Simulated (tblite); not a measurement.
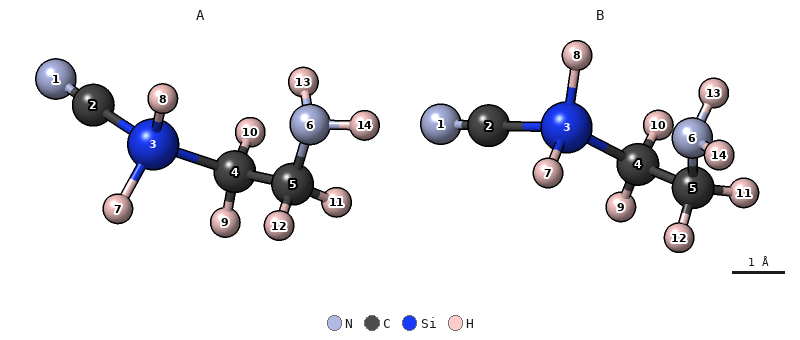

Two geometries of C3H8N2Si, drawn at one scale. One is the start of a relaxation, the other its converged end. Style: ball-and-stick. Shown at a tilt.

These are results of GFN2-xTB geometry optimisation, gas phase in tblite 0.8.0, not measurements. 

> Which of the two is the end point?

Structure B is the relaxed one. The energy falls by 38.3 kJ/mol in 118 geometry steps. The atom that moves furthest after the best rigid fit is H14 (1.26 Å). Largest moves by element: H 1.26 Å, N 0.95 Å, C 0.43 Å, Si 0.42 Å. Near-neighbour distances that change, for instance: Si3–N6 3.220 → 2.641 Å, N6–H14 1.073 → 1.014 Å, C2–Si3 1.834 → 1.877 Å, Si3–C4 1.864 → 1.906 Å. Among the angles between lasting bonds that change: C4–C5–H11 103.8° → 112.3°, C4–C5–N6 113.8° → 106.2°, Si3–C4–C5 112.5° → 104.9°. Among other motions, groups turn about Si3–C4 by about 45°, C5–N6 by about 40°. The run took 1.1 s on 1 thread of Arm Neoverse N1 (shared host).
